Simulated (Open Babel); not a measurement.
C2H11BOSi2: geometry relaxation

System: C2H11BOSi2, SMILES BO[SiH](C)C[SiH3].
Method: UFF (Open Babel 3.2.1).

The geometry: force field.

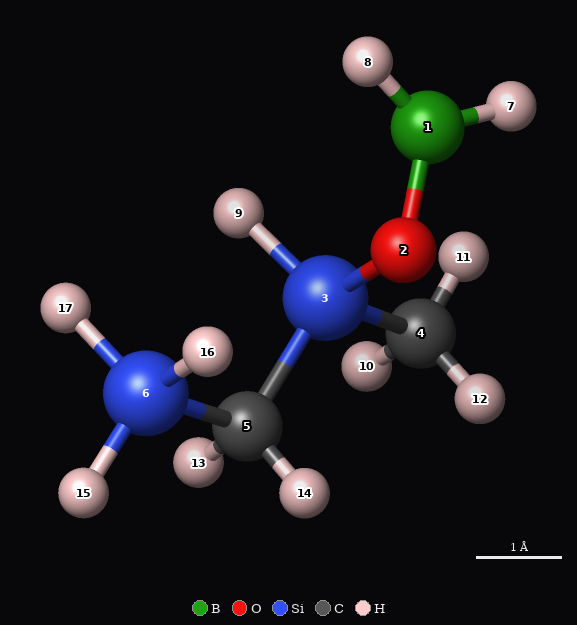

The starting structure (ball-and-stick view, seen at a tilt; atoms are numbered from 1 in the order of the input). Bond lengths as drawn: B–H 1.13 to 1.17 Å, B–O 1.52 Å, C–H 1.07 to 1.11 Å, C–Si 1.84 to 1.95 Å, H–Si 1.45 to 1.52 Å and O–Si 1.70 Å.

The input (minimise.py)
```python
import json, sys
from openbabel import openbabel as ob, pybel

m = next(pybel.readfile("sdf", "input.sdf"))
start = [list(a.coords) for a in m.atoms]
symbols = [ob.GetSymbol(a.atomicnum) for a in m.atoms]
print("formula", m.formula, " perceived SMILES", m.write("can").split()[0])

ff = ob.OBForceField.FindForceField("UFF")
if not ff.Setup(m.OBMol):
    sys.exit("force field parameters are missing for this molecule")
unit = ff.GetUnit()
to_kcal = 1.0 if unit.startswith("kcal") else 1 / 4.184
e0 = ff.Energy()
print(f"start energy {e0:.5f} {unit}")
ff.WeightedRotorSearch(20, 25)
print(f"after the rotor search {ff.Energy():.5f} {unit}")
path = []
ff.ConjugateGradientsInitialize(5000, 1e-05)
step, going = 0, True
while going and step < 5000:
    going = ff.ConjugateGradientsTakeNSteps(50)
    step += 50
    ff.GetCoordinates(m.OBMol)
    path.append((step, ff.Energy() * to_kcal, [list(a.coords) for a in m.atoms]))
    print(f"step {step:5d}  E = {ff.Energy():12.5f} {unit}")
done = step < 5000
print("converged" if done else "step limit reached")
terms = dict(bond=ff.E_Bond(), angle=ff.E_Angle(), stretch_bend=ff.E_StrBnd(), torsion=ff.E_Torsion(), out_of_plane=ff.E_OOP(), van_der_waals=ff.E_VDW(), electrostatic=ff.E_Electrostatic())
for k, e in terms.items():
    print(f"{k:<15} {e:12.5f} {unit}")
print(f"{'total':<15} {ff.Energy():12.5f} {unit}")
print(m.write("xyz"))
out = dict(symbols=symbols, start=start, start_energy=e0 * to_kcal, energy=ff.Energy() * to_kcal, energy_term_names=list(terms), energy_terms=[e * to_kcal for e in terms.values()])
out.update(final=[list(a.coords) for a in m.atoms], path=path, success=done)
json.dump(out, open("results.json", "w"))
```

File input.sdf
```

     RDKit          3D

 17 16  0  0  0  0  0  0  0  0999 V2000
   -0.1265   -2.3220   -1.3551 B   0  0  0  0  0  0  0  0  0  0  0  0
   -0.6692   -0.9144   -1.1870 O   0  0  0  0  0  0  0  0  0  0  0  0
    0.4130   -0.1449   -0.1293 Si  0  0  1  0  0  4  0  0  0  0  0  0
    2.0198    0.4439   -1.0709 C   0  0  0  0  0  0  0  0  0  0  0  0
   -0.3782    1.3273    0.6490 C   0  0  0  0  0  0  0  0  0  0  0  0
   -1.8435    0.7909    1.6818 Si  0  0  0  0  0  4  0  0  0  0  0  0
    0.5892   -2.5265   -2.2517 H   0  0  0  0  0  0  0  0  0  0  0  0
   -0.5179   -3.1248   -0.6642 H   0  0  0  0  0  0  0  0  0  0  0  0
    0.8752   -1.0429    1.0023 H   0  0  0  0  0  0  0  0  0  0  0  0
    2.6425    0.9572   -0.3547 H   0  0  0  0  0  0  0  0  0  0  0  0
    2.4501   -0.4399   -1.4966 H   0  0  0  0  0  0  0  0  0  0  0  0
    1.6461    1.1375   -1.8530 H   0  0  0  0  0  0  0  0  0  0  0  0
    0.2963    1.8832    1.3078 H   0  0  0  0  0  0  0  0  0  0  0  0
   -0.7506    2.0395   -0.1102 H   0  0  0  0  0  0  0  0  0  0  0  0
   -2.4860    1.9305    2.3028 H   0  0  0  0  0  0  0  0  0  0  0  0
   -2.8039    0.1208    0.8337 H   0  0  0  0  0  0  0  0  0  0  0  0
   -1.3753   -0.1159    2.7354 H   0  0  0  0  0  0  0  0  0  0  0  0
  2  1  1  0
  3  2  1  0
  4  3  1  0
  5  3  1  0
  6  5  1  0
  7  1  1  0
  8  1  1  0
  3  9  1  1
 10  4  1  0
 11  4  1  0
 12  4  1  0
 13  5  1  0
 14  5  1  0
 15  6  1  0
 16  6  1  0
 17  6  1  0
M  END
$$$$
```

Launched with:
```bash
python minimise.py
```

The program's output
```
formula C2H11BOSi2  perceived SMILES BO[Si@H](C[SiH3])C
start energy 417.59521 kJ/mol
after the rotor search -4.27978 kJ/mol
step    50  E =     -4.34629 kJ/mol
step   100  E =     -4.34797 kJ/mol
converged
bond                 0.00465 kJ/mol
angle                0.12482 kJ/mol
stretch_bend         0.00000 kJ/mol
torsion              9.74764 kJ/mol
out_of_plane         0.00000 kJ/mol
van_der_waals      -14.22508 kJ/mol
electrostatic        0.00000 kJ/mol
total               -4.34797 kJ/mol
17

B         -1.12431       -1.09777       -2.02669
O         -0.48628       -0.96353       -0.86474
Si         0.50708       -0.07159        0.00355
C          1.95238        0.46076       -1.05118
C         -0.38647        1.43555        0.65285
Si        -1.81800        0.91119        1.73123
H         -2.20157       -0.63363       -2.16527
H         -0.59636       -1.64709       -2.92874
H          1.01639       -0.86900        1.12877
H          2.64884        1.07195       -0.44123
H          2.48233       -0.43644       -1.43165
H          1.58316        1.06317       -1.90637
H          0.31729        2.04935        1.25142
H         -0.76633        2.03539       -0.19969
H         -2.50754        2.10625        2.23899
H         -2.75716        0.10144        0.94082
H         -1.31486        0.11811        2.86277
```

Trajectory as extended XYZ (Å, eV, eV/Å), 2 frames, from step=50 to step=100
```
17
Properties=species:S:1:pos:R:3 step=50 energy=-0.04505
B    -1.1242   -1.0976   -2.0267
O    -0.4865   -0.9632   -0.8648
Si    0.5070   -0.0715    0.0036
C     1.9522    0.4609   -1.0512
C    -0.3864    1.4356    0.6530
Si   -1.8179    0.9113    1.7314
H    -2.2014   -0.6344   -2.1660
H    -0.5956   -1.6475   -2.9287
H     1.0163   -0.8692    1.1289
H     2.6487    1.0717   -0.4411
H     2.4819   -0.4363   -1.4318
H     1.5829    1.0635   -1.9063
H     0.3173    2.0493    1.2514
H    -0.7663    2.0356   -0.1996
H    -2.5073    2.1065    2.2392
H    -2.7571    0.1017    0.9408
H    -1.3148    0.1182    2.8628
17
Properties=species:S:1:pos:R:3 step=100 energy=-0.04506
B    -1.1243   -1.0978   -2.0267
O    -0.4863   -0.9635   -0.8647
Si    0.5071   -0.0716    0.0036
C     1.9524    0.4608   -1.0512
C    -0.3865    1.4356    0.6529
Si   -1.8180    0.9112    1.7312
H    -2.2016   -0.6336   -2.1653
H    -0.5964   -1.6471   -2.9287
H     1.0164   -0.8690    1.1288
H     2.6488    1.0719   -0.4412
H     2.4823   -0.4364   -1.4317
H     1.5832    1.0632   -1.9064
H     0.3173    2.0494    1.2514
H    -0.7663    2.0354   -0.1997
H    -2.5075    2.1063    2.2390
H    -2.7572    0.1014    0.9408
H    -1.3149    0.1181    2.8628
```

Results in brief

| quantity | value |
| --- | --- |
| outcome | converged |
| total energy | −0.001656 hartree |
| hardware | 1 thread of Intel Xeon @ 2.90GHz (Ice Lake), 64 GiB of memory available, shared host |
| peak memory | 0.07 GiB |

Remarks

The record of the run, not the program, notes: Open Babel gives every UFF torsion about a bond the whole barrier.

Time and hardware: the Open Babel run behind this (17 atoms in its input) took 0.1 s of wall time on one thread of Intel Xeon Platinum 8375C (Ice Lake). The machine was shared, so the time is rough.
